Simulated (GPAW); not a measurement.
# A Zr chain with a B atom on top of one atom: transmission at several levels, part 2 of 2

Wanted: the zero-bias transmission of a Zr chain with a B atom on top of one atom on a ladder of levels, with run times.

GPAW 26.7.0; GPAW LCAO, PAW setups; Landauer transmission from Green's functions with principal layers (ASE), zero bias.

So far, transmission at the Fermi level (one spin): step 2 (GPAW, dzp, PBE, GPAW) 2.99; step 3 (basis szp(dzp), PBE, GPAW) 2.97; step 4 (basis sz(dzp), PBE, GPAW) 2.97; step 5 (RPBE) 2.95.

## Step 8: Density threshold 1e-06: conv = 1e-06

The Hamiltonian is taken from the last density. The density threshold is one of the tests that end the cycle; the energy must settle too, so a loose value may not be the test that decides.

This step: GPAW LCAO, PAW setups; Landauer transmission from Green's functions with principal layers (ASE), zero bias (GPAW 26.7.0).

File run.py:

```python
import json
import numpy as np
from ase import Atoms
from ase.transport.calculators import TransportCalculator
from gpaw import GPAW, FermiDirac
from gpaw.lcao.tools import get_lcao_hamiltonian
from scipy.linalg import eigh

# The junction with lead layers at both ends, along the third cell vector
device = Atoms(
    ['Zr', 'Zr', 'Zr', 'Zr', 'Zr', 'Zr', 'Zr', 'B', 'Zr', 'Zr', 'Zr', 'Zr', 'Zr', 'Zr'],
    positions=[
        [4.50000, 4.50000, 1.30000],
        [4.50000, 4.50000, 3.90000],
        [4.50000, 4.50000, 6.50000],
        [4.50000, 4.50000, 9.10000],
        [4.50000, 4.50000, 11.70000],
        [4.50000, 4.50000, 14.30000],
        [4.50000, 4.50000, 16.90000],
        [6.41110, 4.50000, 16.90000],
        [4.50000, 4.50000, 19.50000],
        [4.50000, 4.50000, 22.10000],
        [4.50000, 4.50000, 24.70000],
        [4.50000, 4.50000, 27.30000],
        [4.50000, 4.50000, 29.90000],
        [4.50000, 4.50000, 32.50000]],
    cell=[[9.0, 0.0, 0.0], [0.0, 9.0, 0.0], [0.0, 0.0, 33.8]],
    pbc=True)

# One principal layer of the lead: the first 4 atoms of the device
lead = Atoms(
    ['Zr', 'Zr', 'Zr', 'Zr'],
    positions=[
        [4.50000, 4.50000, 1.30000],
        [4.50000, 4.50000, 3.90000],
        [4.50000, 4.50000, 6.50000],
        [4.50000, 4.50000, 9.10000]],
    cell=[[9.0, 0.0, 0.0], [0.0, 9.0, 0.0], [0.0, 0.0, 10.4]],
    pbc=True)

settings = dict(mode='lcao', basis='dzp', xc='PBE', h=0.2,
                occupations=FermiDirac(0.1), maxiter=250,
                mixer=dict(beta=0.1, nmaxold=8, weight=100.0),
                convergence=dict(density=1e-06))
energies = np.arange(-2, 2 + 1e-9, 0.05)
eta = 0.0001
n1, n2 = 1, 1
# k and -k transmit alike, so half of the mesh across the current serves
mesh = [(i, j) for i in range(n1) for j in range(n2) if (i, j) <= (-i % n1, -j % n2)]
weights = np.array([1 if (i, j) == (-i % n1, -j % n2) else 2 for i, j in mesh]) / (n1 * n2)

# [... helper functions left out ...]
fermi_lead = ground_state(lead, (1, 1, 11), 'lead.txt')
fermi_device = ground_state(device, (1, 1, 3), 'device.txt')
# [... loop over the mesh left out, but for ...]
        # Shift the lead onto the potential of the device's first layer
        shift = ((H[:, 0, 0] - H0[:, 0, 0]) / S0[0, 0]).real.mean()
# [...]
kT = 8.617333e-5 * 500
bias = [0.1, 0.2, 0.5, 1.0, 1.5, 2.0]
# [... integrals and printing left out ...]
```

On the command line:

```bash
$ OMP_NUM_THREADS=1 OPENBLAS_NUM_THREADS=1 python run.py
```

What it wrote:

```text
basis functions: device 390, principal layer 116
Fermi level: lead -1.7892 eV, device -1.8637 eV; lead shifted by -0.0020 eV
largest coupling past the next layer 1.05e-05 eV, largest misfit of the first layer 0.028 eV
  E-E_F (eV)   T (one spin)  [channel counts left out]
    -2.000    5.7729e-01
    -1.950    5.6452e-01
    -1.900    5.2087e-01
    -1.850    3.4362e-01
    -1.800    9.0846e-01
    -1.750    8.7578e-01
    -1.700    8.1144e-01
    -1.650    7.8705e-01
    -1.600    7.7547e-01
    -1.550    9.2511e-01
    -1.500    1.2838e+00
    -1.450    1.5128e+00
    -1.400    1.6681e+00
    -1.350    1.7828e+00
    -1.300    1.8746e+00
    -1.250    1.9536e+00
[...]
1.650    2.7255e+00
     1.700    2.7210e+00
     1.750    2.6465e+00
     1.800    2.4199e+00
     1.850    1.8824e+00
     1.900    1.8002e+00
     1.950    1.8363e+00
     2.000    1.8804e+00
conductance at 500 K: 3.044 G0 a cell; thermopower -8.67 uV/K
current from the zero-bias T(E) at 0.1 V: 23.624 uA
current from the zero-bias T(E) at 0.2 V: 47.438 uA
current from the zero-bias T(E) at 0.5 V: 119.66 uA
current from the zero-bias T(E) at 1.0 V: 236.1 uA
current from the zero-bias T(E) at 1.5 V: 346.71 uA
current from the zero-bias T(E) at 2.0 V: 455 uA
```

Elapsed: 3.9 min, on 1 thread of Arm Neoverse V1, shared host; peak memory 1.3 GiB.

This step gave:

| Quantity | Value |
| --- | --- |
| conductance | 3.044 G₀ |
| largest coupling past the next principal layer | 1.05e-5 eV |
| largest misfit of the first principal layer | 0.02813 eV |
| shift that aligns the lead | -0.002045 eV |
| transmission at the Fermi level (one spin) | 2.995 |

One spin. Transmission, zone mean against energy, zero at the Fermi level:

| energy (eV) | transmission, zone mean |
| --- | --- |
| -2.0000 | 0.577 |
| -1.7500 | 0.876 |
| -1.5000 | 1.28 |
| -1.2500 | 1.95 |
| -1.0000 | 2.34 |
| -0.7500 | 2.35 |
| -0.7000 | 2.36 |
| -0.5000 | 1.64 |
| -0.2500 | 2.73 |
| 0.0000 | 2.99 |
| 0.1500 | 3.49 |
| 0.2500 | 3.48 |
| 0.5000 | 3.48 |
| 0.7500 | 3.40 |
| 1.0000 | 3.15 |
| 1.2500 | 2.00 |
| 1.5000 | 2.63 |
| 1.6500 | 2.73 |
| 1.7500 | 2.65 |
| 2.0000 | 1.88 |

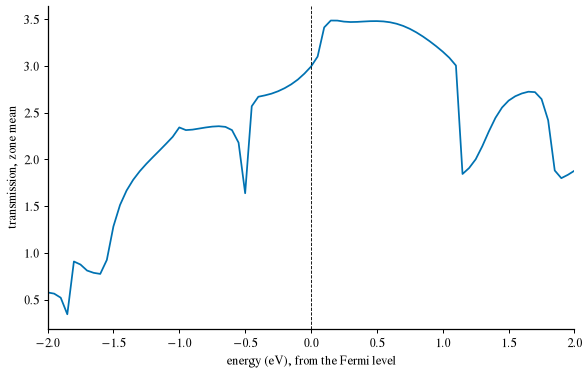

Transmission, zone mean against energy.

Not self-consistent under bias; the bias window is split evenly. Table of current through one cell, from the zero-bias transmission by bias:

| bias (V) | current through one cell, from the zero-bias transmission (μA) |
| --- | --- |
| 0.100 | 23.6 |
| 0.200 | 47.4 |
| 0.500 | 120 |
| 1.000 | 236 |
| 1.500 | 347 |
| 2.000 | 455 |

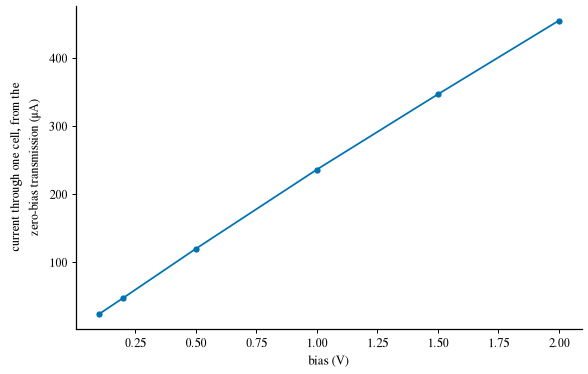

Current through one cell, from the zero-bias transmission against bias.

The transmission of the three most open eigenchannels by energy, zero at the Fermi level:

| energy (eV) | channel 1 | channel 2 | channel 3 |
| --- | --- | --- | --- |
| -2.0000 | 0.577 | 2.3e-8 | 1.1e-11 |
| -1.7500 | 0.876 | 2.2e-8 | 1.2e-11 |
| -1.5000 | 0.775 | 0.293 | 0.216 |
| -1.2500 | 0.852 | 0.646 | 0.456 |
| -1.0000 | 0.985 | 0.771 | 0.519 |
| -0.7500 | 0.981 | 0.811 | 0.552 |
| -0.5000 | 0.986 | 0.566 | 0.0735 |
| -0.2500 | 0.996 | 0.963 | 0.571 |
| 0.0000 | 0.975 | 0.942 | 0.670 |
| 0.2500 | 0.949 | 0.929 | 0.584 |
| 0.5000 | 0.973 | 0.935 | 0.708 |
| 0.7500 | 0.979 | 0.954 | 0.752 |
| 1.0000 | 0.981 | 0.961 | 0.768 |
| 1.2500 | 0.981 | 0.783 | 0.144 |
| 1.5000 | 0.974 | 0.864 | 0.769 |
| 1.7500 | 0.973 | 0.902 | 0.770 |
| 2.0000 | 0.984 | 0.897 | 1.2e-8 |

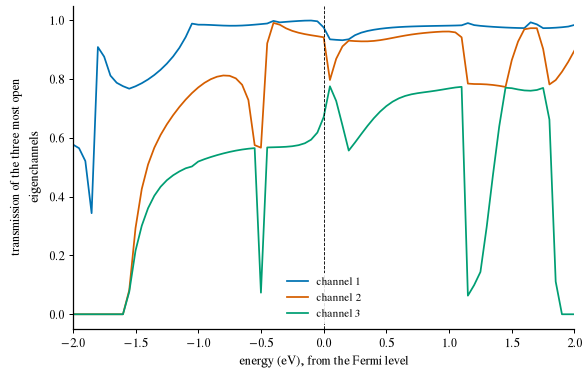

Transmission of the three most open eigenchannels, plotted against energy.

The conductance equals that of the dzp run to 0.2 %.

## Step 9: Summary of results

| Property | Result |
| --- | --- |
| conductance | 3.04 G₀ |
| transmission at the Fermi level, mean of the spins | 2.99 |

What this shows: In the dzp basis the junction conducts 3.04 G₀ at 500 K, with T = 2.99 a spin at the Fermi level; the sz basis reaches that conductance within 10 %. At the Fermi level the three most open eigenchannels pass 0.97, 0.94 and 0.67. Measured against the first run (dzp), the nearest curve is that of dzp-RPBE (r.m.s. 0.088) and the farthest that of sz (0.22). Over the compared runs wall time goes from 75 s (sz) to 173 s (dzp), on a shared host. The geometry was built from estimated bond lengths and not relaxed, so the numbers describe this model structure. The run had no spin polarisation, so a magnetic state, which chains and small molecules with open shells often have, wasn't tested. An evenly spaced straight chain is an idealisation: free chains tend to dimerise, zigzag or, where a band edge lies near the Fermi level, turn magnetic. The currents use the zero-bias T(E) throughout, which holds only while the bias is small against the distance to the nearest feature. The thermopower isn't quoted: it samples T(E) farther from the Fermi level than the conductance does, and the energy grid wasn't tested for it.

[Logs are printed without paths, hosts, clocks, repeated set-up lines and the standing remarks that a program may print on its own settings, such as how far it seeks lower states.]

[Hosts, paths, dates, database ids (printed as entryN), source tags and the programs' standing remarks are cut or masked in the printed files.]
